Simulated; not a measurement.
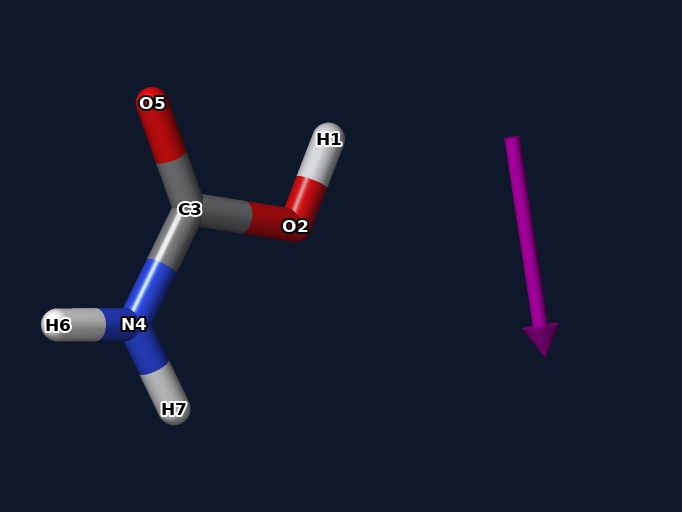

The arrow beside the molecule shows the direction of the dipole moment, from the negative to the positive end (its length means nothing). The geometry was computed by an optimisation with PBE0-D4/def2-TZVP. Properties computed with RKS PBE0-D4/def2-TZVP.

> Estimate the dipole moment.

2.54 D; it points from the side of O5 to the side of H7 (the outermost atoms at the two ends).

Time and hardware: a run of the PBE0-D4/def2-TZVP relaxation behind this (7 atoms in its input) took 16 s (wall time) on 4 threads of Arm Neoverse V1. The host was shared, so the time is rough. The program was a development build.
